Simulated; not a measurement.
# NaCl (001) on SrMoO3(001): work function and capacitance, part 2 of 7

How does NaCl (001) on SrMoO3(001) act as a gate dielectric or work-function layer?

Plane-wave DFT, PBE-D3(BJ), built-in PAW (the session's first sound run).

So far, work function, upper face (eV): step 2 (the bare metal) 2.96.

### 3. Film on the metal, relaxed, 17 atoms, units 1

System of this step: 1 unit of NaCl (001) on SrMoO3(001). The cell holds 17 atoms: 3 Sr, 9 O, 3 Mo, 1 Na and 1 Cl. Cell: a = 3.988 Å, b = 3.988 Å, c = 31.249 Å, α = 90.0°, β = 90.0°, γ = 90.0°. Regions: metal, 15 atoms (3 Sr, 9 O and 3 Mo); film, 2 atoms (1 Na and 1 Cl). Vacuum lies along c.

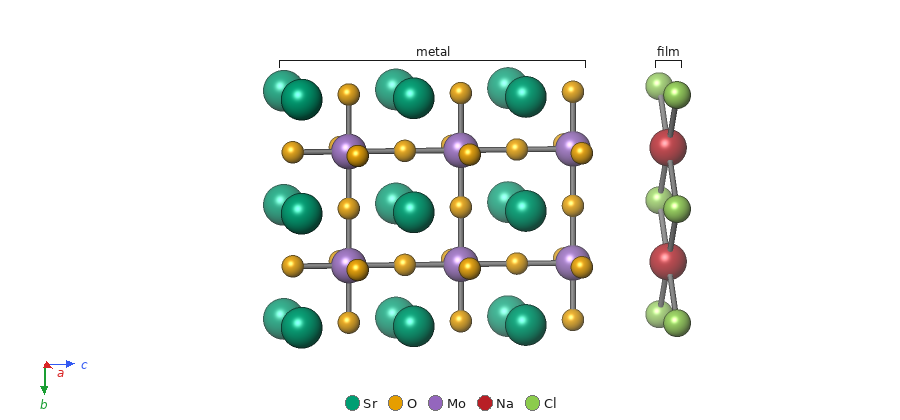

The cell of this step (strontium teal, oxygen orange, molybdenum purple, sodium red, chlorine green). 1×2×1 cells are drawn. Some periodic images of atoms are drawn too.

The structure is relaxed first, because levels and dipoles at a surface follow the positions of the outer atoms.

Contents of input.yaml:

```yaml
crystal:
  lattice:
    - [3.98808225, 0.0, 0.0]
    - [0.0, 3.98808225, 0.0]
    - [0.0, 0.0, 31.2489831199]
  atoms:
    - { symbol: Sr, position: [0.0, 0.0, 0.2880093719] }
    - { symbol: O, position: [0.5, 0.5, 0.2880093719] }
    - { symbol: Mo, position: [0.5, 0.5, 0.3513009234] }
    - { symbol: O, position: [0.0, 0.5, 0.3513009234] }
    - { symbol: O, position: [0.5, 0.0, 0.3513009234] }
    - { symbol: Sr, position: [0.0, 0.0, 0.4145924748] }
    - { symbol: O, position: [0.5, 0.5, 0.4145924748] }
    - { symbol: Mo, position: [0.5, 0.5, 0.4778840263] }
    - { symbol: O, position: [0.0, 0.5, 0.4778840263] }
    - { symbol: O, position: [0.5, 0.0, 0.4778840263] }
    - { symbol: Sr, position: [0.0, 0.0, 0.5411755778] }
    - { symbol: O, position: [0.5, 0.5, 0.5411755778] }
    - { symbol: Mo, position: [0.5, 0.5, 0.6044671293] }
    - { symbol: O, position: [0.0, 0.5, 0.6044671293] }
    - { symbol: O, position: [0.5, 0.0, 0.6044671293] }
    - { symbol: Na, position: [0.5, 0.5, 0.7119906281] }
    - { symbol: Cl, position: [0.0, 0.0, 0.7119906281] }
kpoints:
  mp_grid: { grid: [8, 8, 1] }
hamiltonian:
  xc: pbe
  dispersion: d3bj
scf:
  occupations: { method: fermi_dirac, width: 0.1 }
  convergence: { dr2_threshold: 1.0e-09 }
efield:
  axis: 3
  dipole_correction: true
  ramp_position: 0.97
  ramp_width: 0.06
relax:
  f_tol: 0.005
  max_steps: 90
  constraints: [{ sites: [0, 1, 2, 3, 4, 5, 6] }]
output:
  write_potential: true
  write_density: true
  volumetric_format: npy
```

Launch:

```bash
> dft run input.yaml --threads 4 --pin off --max-ram 8192MiB --backend cpu --events-out ev --progress --plain --runs-dir out
```

Numbers of over 12 decimals in the logs are rounded to 6 here.

Output:

```text
[...]
Crystal: 17 atoms, lattice volume = 497.009 Å³
Basis set: ecut = 420 eV, 9729 PW (Γ), exchange–correlation on 54×54×432 points (8 copies of the dense FFT grid, shifted against one another)
Bands: 88, of which v1, the nominal top of the filled ones, is band 71 counted from 1 (70 counted from 0)
Symmetry: 8 space group operations
[...]
k-points: 15 of 64
[...]
SCF iter   1: F=—  HF=-33191.514960 eV  |F-HF|=—  |Δ(HF+E_count)|=         —  Δρ=4.38e-3  dr2=1.06e0  ethr=1.77e-3  p=-0.163 e·Å  D=-5.93e-2 V/Å  ΔV_dip=1.85 eV  dr2_dipole=5.58e-1  V_vac-E_F(+/−)=3.77/1.91 eV  ⟨swp⟩=12.1  Hψ=7579  notcnv=0  defer=12
[...]
SCF iter  13: F=-33191.485640 eV  HF=-33191.485640 eV  |F-HF|=7.57e-10  |Δ(HF+E_count)|=   1.06e-9  Δρ=1.58e-7  dr2=6.16e-10  ethr=1.00e-12  p=-0.106 e·Å  D=-3.84e-2 V/Å  ΔV_dip=1.20 eV  dr2_dipole=3.07e-10  V_vac-E_F(+/−)=3.31/2.11 eV  ⟨swp⟩=8.7  Hψ=8375  notcnv=0
[...]
SCF 1 converged in 13 iterations: F = -33191.485640 eV  dr2 = 6.16e-10
[...]
relax step   1: F+E_penalty+E_count = -33191.48564026 eV  Δ(F+E_penalty+E_count) = +0.000e0 eV  max|allowed force component| = 1.958e0 eV/Å  Δτ_max = 0.0000 Å  (13 SCF iters, accepted)
[...]
SCF iter  13: F=-33191.595934 eV  HF=-33191.595934 eV  |F-HF|=3.78e-10  |Δ(HF+E_count)|=   1.14e-9  Δρ=1.81e-7  dr2=2.79e-10  ethr=1.00e-12  p=-0.089 e·Å  D=-3.26e-2 V/Å  ΔV_dip=1.02 eV  dr2_dipole=2.45e-13  V_vac-E_F(+/−)=3.11/2.09 eV  ⟨swp⟩=8.7  Hψ=7833  notcnv=0
[...]
SCF 2 converged in 13 iterations: F = -33191.595934 eV  dr2 = 2.79e-10
relax step   2: F+E_penalty+E_count = -33191.59593376 eV  Δ(F+E_penalty+E_count) = -1.103e-1 eV  max|allowed force component| = 4.132e-1 eV/Å  Δτ_max = 0.1950 Å  (13 SCF iters, accepted)
[...]
SCF iter  11: F=-33191.637016 eV  HF=-33191.637016 eV  |F-HF|=9.02e-10  |Δ(HF+E_count)|=  4.37e-11  Δρ=2.39e-7  dr2=7.46e-10  ethr=1.00e-12  p=-0.075 e·Å  D=-2.73e-2 V/Å  ΔV_dip=0.85 eV  dr2_dipole=4.09e-10  V_vac-E_F(+/−)=2.95/2.09 eV  ⟨swp⟩=9.1  Hψ=8474  notcnv=0
[...]
SCF 3 converged in 11 iterations: F = -33191.637016 eV  dr2 = 7.46e-10
relax step   3: F+E_penalty+E_count = -33191.63701614 eV  Δ(F+E_penalty+E_count) = -4.108e-2 eV  max|allowed force component| = 9.421e-2 eV/Å  Δτ_max = 0.1952 Å  (11 SCF iters, accepted)
[...]
relax step   4: F+E_penalty+E_count = -33191.64199905 eV  Δ(F+E_penalty+E_count) = -4.983e-3 eV  max|allowed force component| = 3.616e-2 eV/Å  Δτ_max = 0.1570 Å  (11 SCF iters, accepted)
[...]
relax step   5: F+E_penalty+E_count = -33191.64263120 eV  Δ(F+E_penalty+E_count) = -6.321e-4 eV  max|allowed force component| = 6.245e-3 eV/Å  Δτ_max = 0.0677 Å  (10 SCF iters, accepted)
SCF iter   1: F=—  HF=-33191.640554 eV  |F-HF|=—  |Δ(HF+E_count)|=         —  Δρ=1.78e-4  dr2=4.56e-4  ethr=3.84e-6  p=-0.080 e·Å  D=-2.90e-2 V/Å  ΔV_dip=0.91 eV  dr2_dipole=1.48e-5  V_vac-E_F(+/−)=3.00/2.09 eV  ⟨swp⟩=3.0  Hψ=2804  notcnv=0  defer=22
[...]
SCF iter   8: F=-33191.642670 eV  HF=-33191.642670 eV  |F-HF|=1.82e-10  |Δ(HF+E_count)|=  5.09e-11  Δρ=1.75e-7  dr2=3.78e-10  ethr=1.00e-12  p=-0.079 e·Å  D=-2.87e-2 V/Å  ΔV_dip=0.90 eV  dr2_dipole=1.36e-10  V_vac-E_F(+/−)=2.99/2.10 eV  ⟨swp⟩=8.2  Hψ=7786  notcnv=0
[...]
SCF 6 converged in 8 iterations: F = -33191.642670 eV  dr2 = 3.78e-10
relax step   6: F+E_penalty+E_count = -33191.64267019 eV  Δ(F+E_penalty+E_count) = -3.899e-5 eV  max|allowed force component| = 1.973e-3 eV/Å  Δτ_max = 0.0197 Å  (8 SCF iters, accepted)
NSCF: frozen V_eff on 15 k-points
[...]
SCF converged after 8 iterations
Free energy (F): -33191.642670 eV
[...]
Internal energy: -33191.471135 eV  (E = F + TS)
E sigma→0 (E₀):  -33191.556903 eV
Entropy (-TS):   -0.171535 eV (-10.090 meV/atom)
Fermi energy:    4.322325 eV
Dipole field:    D = -0.028644 V/Å  (p = -0.078676 e·Å, saw-weighted, corrected)
Work function:   Φ+ = 2.9911 eV   Φ− = 2.0958 eV
[...]
--- Forces (eV/Å), atoms counted from 1 ---
  atom   1  Sr    -0.00000000     0.00000000     0.88419671
  atom   2  O     -0.00000000     0.00000000    -0.97420028
  atom   3  Mo     0.00000000     0.00000000    -0.22776742
  atom   4  O      0.00000000     0.00000000    -0.02515948
  atom   5  O      0.00000000     0.00000000    -0.02515948
  atom   6  Sr     0.00000000     0.00000000     0.14661182
  atom   7  O      0.00000000     0.00000000     0.22191062
  atom   8  Mo    -0.00000000     0.00000000    -0.00197306
  atom   9  O      0.00000000     0.00000000     0.00112413
  atom  10  O      0.00000000     0.00000000     0.00112413
  atom  11  Sr     0.00000000     0.00000000    -0.00157630
  atom  12  O     -0.00000000     0.00000000     0.00103627
  atom  13  Mo     0.00000000     0.00000000    -0.00122972
  atom  14  O     -0.00000000     0.00000000     0.00041453
  atom  15  O     -0.00000000     0.00000000     0.00041453
  atom  16  Na    -0.00000000     0.00000000    -0.00050737
  atom  17  Cl    -0.00000000     0.00000000     0.00072454
  max |Σ_I F_I| component: 1.58e-5 eV/Å
--- Band table (eV; the first three rows and the last of 15) ---
  k-point 0: bands = [... 67 lower, 0.7849, 2.4340, 2.5454, 2.8113, 2.8113, 2.8570, 3.8621, 3.8621, ... 13 higher]
  k-point 1: bands = [... 67 lower, 0.7761, 2.8046, 2.9154, 2.9957, 3.1419, 3.3262, 3.8757, 3.9534, ... 13 higher]
  k-point 2: bands = [... 67 lower, 0.7949, 2.8584, 3.8246, 3.8286, 3.9224, 3.9696, 4.2285, 4.3710, ... 13 higher]
  k-point 14: bands = [... 67 lower, 1.5542, 5.1543, 5.1543, 5.5011, 5.5289, 5.5289, 5.8242, 5.9240, ... 13 higher]
--- Relaxed structure (6 steps of the walk, 6 accepted, 0 SCFs on fresh bases) ---
  F+E_penalty+E_count = -33191.64267019 eV   max|allowed force component| = 1.973e-3 eV/Å
  atoms:
    - { symbol: Sr, position: [0.0, 0.0, 0.288009] }
    - { symbol: O, position: [0.5, 0.5, 0.288009] }
    - { symbol: Mo, position: [0.5, 0.5, 0.351301] }
    - { symbol: O, position: [0.0, 0.5, 0.351301] }
    - { symbol: O, position: [0.5, 0.0, 0.351301] }
    - { symbol: Sr, position: [0.0, 0.0, 0.414592] }
    - { symbol: O, position: [0.5, 0.5, 0.414592] }
    - { symbol: Mo, position: [0.5, 0.5, 0.476919] }
    - { symbol: O, position: [0, 0.5, 0.477066] }
    - { symbol: O, position: [0.5, 0.0, 0.477066] }
    - { symbol: Sr, position: [0, 0.0, 0.545174] }
    - { symbol: O, position: [0.5, 0.5, 0.540212] }
    - { symbol: Mo, position: [0.5, 0.5, 0.601789] }
    - { symbol: O, position: [0, 0.5, 0.603612] }
    - { symbol: O, position: [0.5, 0.0, 0.603612] }
    - { symbol: Na, position: [0.5, 0.5, 0.728734] }
    - { symbol: Cl, position: [0, 0.0, 0.727534] }
```

Wall time 4.5 min (4 threads of Intel Xeon at 2.50GHz (Skylake/Cascade Lake), shared host); peak memory 1.5 GiB; 14 min of CPU time.

The steps of the relaxation:

```csv
step,energy less that of the first step (eV),largest force component (eV/Å)
1,0.0000,1.9577
2,-0.1103,0.4132
3,-0.1514,0.0942
4,-0.1564,0.0362
5,-0.1570,0.0062
6,-0.1570,0.0020
```

Forces are held to the 8 operations that the run works with; a distortion that breaks them can't arise in this run.

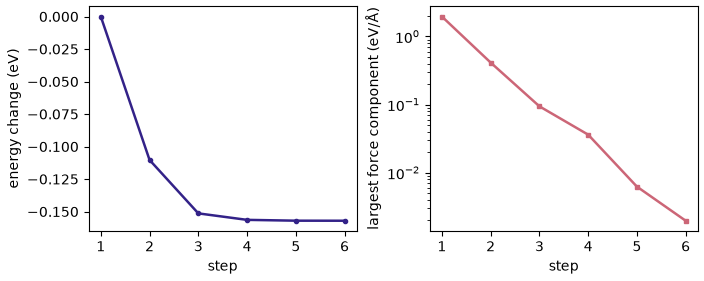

Energy and largest force along the relaxation.

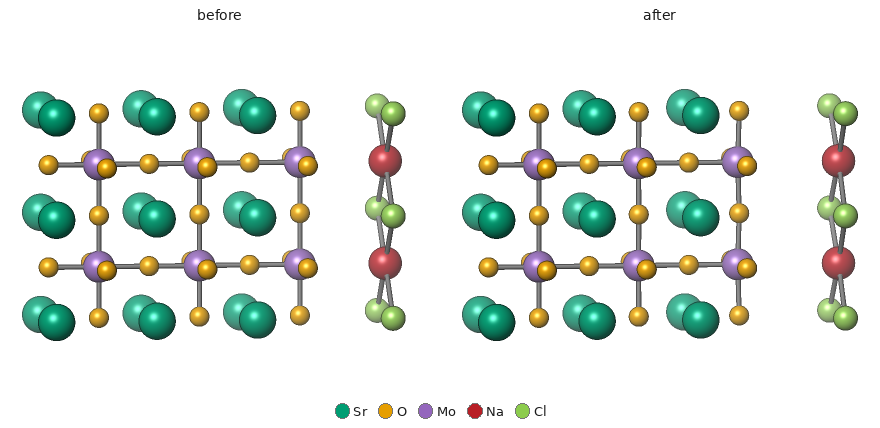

The structure before and after the relaxation, drawn at the same scale.

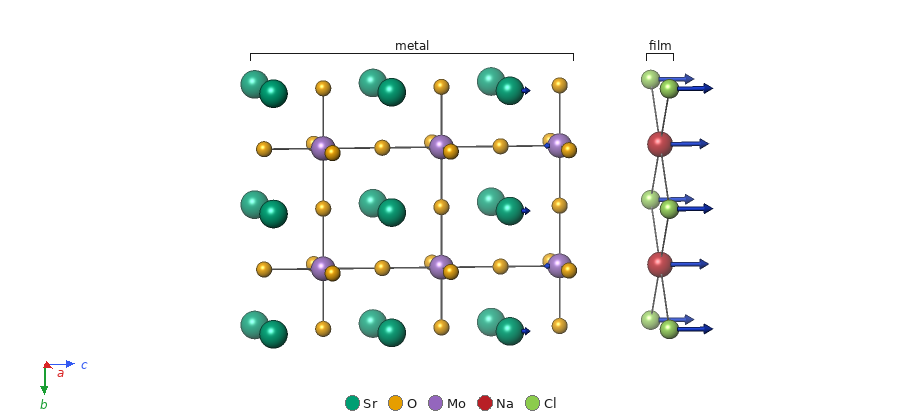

Displacements in the relaxation, exaggerated; the longest in the cell stands for 0.52 Å. 1×2×1 cells are drawn. Some periodic images of atoms are drawn too.

The atoms that moved most (Å):

```csv
atom,dx,dy,dz,length
Na16,0.000,0.000,0.523,0.523
Cl17,0.000,0.000,0.486,0.486
Sr11,0.000,0.000,0.125,0.125
Mo13,0.000,0.000,-0.084,0.084
Mo8,0.000,0.000,-0.030,0.030
O12,0.000,0.000,-0.030,0.030
O15,0.000,0.000,-0.027,0.027
O14,0.000,0.000,-0.027,0.027
```

Final coordinates:

```cif
data_structure
_symmetry_space_group_name_H-M 'P 1'
_symmetry_Int_Tables_number 1
_cell_length_a 3.9881
_cell_length_b 3.9881
_cell_length_c 31.2490
_cell_angle_alpha 90.000
_cell_angle_beta 90.000
_cell_angle_gamma 90.000
_cell_volume 497.01
loop_
_atom_site_label
_atom_site_type_symbol
_atom_site_fract_x
_atom_site_fract_y
_atom_site_fract_z
_atom_site_occupancy
Sr1 Sr 0.00000 0.00000 0.28801 1
O2 O 0.50000 0.50000 0.28801 1
Mo3 Mo 0.50000 0.50000 0.35130 1
O4 O 0.00000 0.50000 0.35130 1
O5 O 0.50000 0.00000 0.35130 1
Sr6 Sr 0.00000 0.00000 0.41459 1
O7 O 0.50000 0.50000 0.41459 1
Mo8 Mo 0.50000 0.50000 0.47692 1
O9 O 0.00000 0.50000 0.47707 1
O10 O 0.50000 0.00000 0.47707 1
Sr11 Sr 0.00000 0.00000 0.54517 1
O12 O 0.50000 0.50000 0.54021 1
Mo13 Mo 0.50000 0.50000 0.60179 1
O14 O 0.00000 0.50000 0.60361 1
O15 O 0.50000 0.00000 0.60361 1
Na16 Na 0.50000 0.50000 0.72873 1
Cl17 Cl 0.00000 0.00000 0.72753 1
```

Numbers from this step:

| Quantity | Value |
| --- | --- |
| energy at zero smearing | -33191.5569 eV |
| work function, upper face | 2.991 eV |
| work function, lower face | 2.096 eV |
| dipole along the normal | -0.07868 e·Å |
| step between the vacuum levels | 0.8954 eV |

Running mean over 3.956 and then 2.82 Å of the planar mean; the ramp of the sawtooth is left out. Table of electron's electrostatic potential energy less the Fermi level by z:

```
z (Å)  electron's electrostatic potential energy less the Fermi level (eV)
    4                                                                 2.01
    5                                                                 1.80
    6                                                                0.766
    7                                                                -1.34
    8                                                                -4.20
    9                                                                -7.02
   10                                                                -8.97
   11                                                                -9.84
   12                                                                -9.94
   13                                                                -9.92
   14                                                                -9.74
   15                                                                -9.65
   16                                                                -9.68
   17                                                                -9.63
   18                                                                -8.48
   19                                                                -6.19
   20                                                                -3.64
   21                                                                -1.96
   22                                                                -1.23
   23                                                               -0.899
   24                                                              -0.0177
   25                                                                 1.35
   26                                                                 2.58
   27                                                                 2.97
   28                                                                 2.98
```

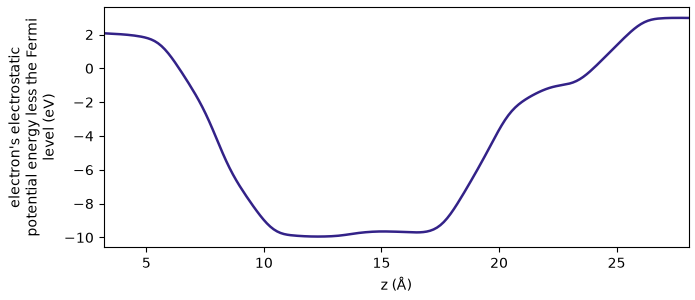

Electron's electrostatic potential energy less the Fermi level, plotted against z.

The relaxation took 6 steps and lowered the energy by 0.16 eV; the largest force on the free atoms ends at 0.0020 eV/Å.

The work function is now 2.99 eV, +0.03 eV from the bare metal.

### 4. Single point, 17 atoms, units 1, field 0.1 V/Å

A sawtooth potential applies the field, turning back in the middle of the vacuum. With the dipole correction the typed value is the field outside the slab. The induced dipole is small, so the SCF threshold is tight.

Contents of input.yaml:

```yaml
crystal:
  lattice:
    - [3.98808225, 0.0, 0.0]
    - [0.0, 3.98808225, 0.0]
    - [0.0, 0.0, 31.2489831199]
  atoms:
    - { symbol: Sr, position: [0.0, 0.0, 0.2880093719] }
    - { symbol: O, position: [0.5, 0.5, 0.2880093719] }
    - { symbol: Mo, position: [0.5, 0.5, 0.3513009234] }
    - { symbol: O, position: [0.0, 0.5, 0.3513009234] }
    - { symbol: O, position: [0.5, 0.0, 0.3513009234] }
    - { symbol: Sr, position: [0.0, 0.0, 0.4145924748] }
    - { symbol: O, position: [0.5, 0.5, 0.4145924748] }
    - { symbol: Mo, position: [0.5, 0.5, 0.4769194721] }
    - { symbol: O, position: [0.0, 0.5, 0.4770656344] }
    - { symbol: O, position: [0.5, 0.0, 0.4770656344] }
    - { symbol: Sr, position: [0.0, 0.0, 0.5451743345] }
    - { symbol: O, position: [0.5, 0.5, 0.5402118406] }
    - { symbol: Mo, position: [0.5, 0.5, 0.601789456] }
    - { symbol: O, position: [0.0, 0.5, 0.6036122546] }
    - { symbol: O, position: [0.5, 0.0, 0.6036122546] }
    - { symbol: Na, position: [0.5, 0.5, 0.7287338553] }
    - { symbol: Cl, position: [0.0, 0.0, 0.727534371] }
kpoints:
  mp_grid: { grid: [8, 8, 1] }
hamiltonian:
  xc: pbe
  dispersion: d3bj
scf:
  occupations: { method: fermi_dirac, width: 0.1 }
  convergence: { dr2_threshold: 1.0e-10 }
efield:
  axis: 3
  dipole_correction: true
  ramp_position: 0.97
  ramp_width: 0.06
  amplitude: 0.1
output:
  write_potential: true
  write_density: true
  volumetric_format: npy
```

Output:

```text
[...]
Crystal: 17 atoms, lattice volume = 497.009 Å³
Basis set: ecut = 420 eV, 9729 PW (Γ)
Bands: 88, of which v1, the nominal top of the filled ones, is band 71 counted from 1 (70 counted from 0)
Symmetry: 8 space group operations
[...]
k-points: 15 of 64
[...]
SCF iter   1: F=—  HF=-33214.174661 eV  |F-HF|=—  |Δ(HF+E_count)|=         —  Δρ=1.19e-1  dr2=9.82e1  ethr=3.10e-3  p=0.149 e·Å  D=5.43e-2 V/Å  ΔV_dip=-1.70 eV  dr2_dipole=3.71e0  V_vac-E_F(+/−)=5.68/4.51 eV  ⟨swp⟩=12.3  Hψ=7504  notcnv=0
[...]
SCF iter  38: F=-33191.641256 eV  HF=-33191.641256 eV  |F-HF|=2.69e-10  |Δ(HF+E_count)|=   3.41e-9  Δρ=1.38e-7  dr2=9.62e-11  ethr=1.00e-12  p=0.074 e·Å  D=2.70e-2 V/Å  ΔV_dip=-0.85 eV  dr2_dipole=7.85e-13  V_vac-E_F(+/−)=3.76/1.73 eV  ⟨swp⟩=19.4  Hψ=7657  notcnv=0
[...]
SCF 1 converged in 38 iterations: F = -33191.641256 eV  dr2 = 9.62e-11
[...]
SCF converged after 38 iterations
Free energy (F): -33191.641256 eV
[...]
Internal energy: -33191.469173 eV  (E = F + TS)
E sigma→0 (E₀):  -33191.555215 eV
Entropy (-TS):   -0.172083 eV (-10.123 meV/atom)
Fermi energy:    4.201037 eV
Dipole field:    D = 0.027048 V/Å  (p = 0.074292 e·Å, saw-weighted, corrected)
Work function:   not extracted (applied field tilts the vacuum); planar V_es + V_field profile in the machine report
[...]
--- Band table (eV; the first three rows and the last of 15) ---
  k-point 0: bands = [... 67 lower, 0.8239, 2.3139, 2.4255, 2.6930, 2.6930, 2.7369, 3.7442, 3.7442, ... 13 higher]
  k-point 1: bands = [... 67 lower, 0.8316, 2.6858, 2.7957, 2.8759, 3.0239, 3.2068, 3.7577, 3.8352, ... 13 higher]
  k-point 2: bands = [... 67 lower, 0.8504, 2.7398, 3.7045, 3.7098, 3.8048, 3.8508, 4.1096, 4.2531, ... 13 higher]
  k-point 14: bands = [... 67 lower, 1.4416, 5.0352, 5.0352, 5.4104, 5.4104, 5.4143, 5.7047, 5.8059, ... 13 higher]
```

Wall time 2.6 min (4 threads); peak memory 1.6 GiB.

Numbers from this step:

| Quantity | Value |
| --- | --- |
| energy at zero smearing | -33191.5552 eV |
| dipole along the normal | 0.07429 e·Å |

The dipole is 0.0743 e·Å.

### 5. Atoms held, 17 atoms, units 1, field -0.1 V/Å

input.yaml: that of step 4 with these lines changed.

```diff
@@ -36,3 +36,3 @@
   ramp_width: 0.06
-  amplitude: 0.1
+  amplitude: -0.1
 output:
```

Output:

```text
[...]
Crystal: 17 atoms, lattice volume = 497.009 Å³
Basis set: ecut = 420 eV, 9729 PW (Γ)
Bands: 88, of which v1, the nominal top of the filled ones, is band 71 counted from 1 (70 counted from 0)
Symmetry: 8 space group operations
[...]
k-points: 15 of 64
[...]
SCF iter   1: F=—  HF=-33214.206353 eV  |F-HF|=—  |Δ(HF+E_count)|=         —  Δρ=1.19e-1  dr2=9.86e1  ethr=3.10e-3  p=-0.149 e·Å  D=-5.43e-2 V/Å  ΔV_dip=1.70 eV  dr2_dipole=4.15e0  V_vac-E_F(+/−)=4.52/5.71 eV  ⟨swp⟩=12.1  Hψ=7463  notcnv=0
[...]
SCF iter  22: F=-33191.656910 eV  HF=-33191.656910 eV  |F-HF|=1.46e-11  |Δ(HF+E_count)|=  8.15e-10  Δρ=6.67e-8  dr2=5.24e-11  ethr=1.00e-12  p=-0.230 e·Å  D=-8.37e-2 V/Å  ΔV_dip=2.62 eV  dr2_dipole=5.11e-12  V_vac-E_F(+/−)=2.16/2.43 eV  ⟨swp⟩=19.1  Hψ=7278  notcnv=0
SCF 1 converged in 22 iterations: F = -33191.656910 eV  dr2 = 5.24e-11
[...]
SCF converged after 22 iterations
Free energy (F): -33191.656910 eV
[...]
Internal energy: -33191.486047 eV  (E = F + TS)
E sigma→0 (E₀):  -33191.571478 eV
Entropy (-TS):   -0.170862 eV (-10.051 meV/atom)
Fermi energy:    4.439088 eV
Dipole field:    D = -0.083731 V/Å  (p = -0.229980 e·Å, saw-weighted, corrected)
Work function:   not extracted (applied field tilts the vacuum); planar V_es + V_field profile in the machine report
[...]
--- Band table (eV; the first three rows and the last of 15) ---
  k-point 0: bands = [... 67 lower, 0.8929, 2.5496, 2.6607, 2.9250, 2.9250, 2.9727, 3.9752, 3.9752, ... 13 higher]
  k-point 1: bands = [... 67 lower, 0.7590, 2.9188, 3.0306, 3.1108, 3.2552, 3.4411, 3.9889, 4.0669, ... 13 higher]
  k-point 2: bands = [... 67 lower, 0.8759, 2.9724, 3.9401, 3.9428, 4.0353, 4.0838, 4.3430, 4.4843, ... 13 higher]
  k-point 14: bands = [... 67 lower, 1.6620, 5.2687, 5.2687, 5.5828, 5.6428, 5.6428, 5.9393, 6.0374, ... 13 higher]
```

Elapsed: 1.8 min, on 4 threads; peak memory 1.6 GiB; 6.6 min of CPU time.

Numbers from this step:

```
energy at zero smearing : -33191.5715 eV
dipole along the normal : -0.2300 e·Å
```

The dipole is -0.230 e·Å.

[end of part 2 of 7]

[Logs are printed without paths, hosts, clocks, repeated set-up lines and the standing remarks that a program may print on its own settings, such as how far it seeks lower states.]

[Hosts, paths, dates, database ids (printed as entryN), source tags and the programs' standing remarks are cut or masked in the printed files.]

[Maps of the electrostatic potential energy from the program leave out the sawtooth potential of an applied field or a dipole correction, so their vacuum need not be flat; planar profiles and work functions include it.]
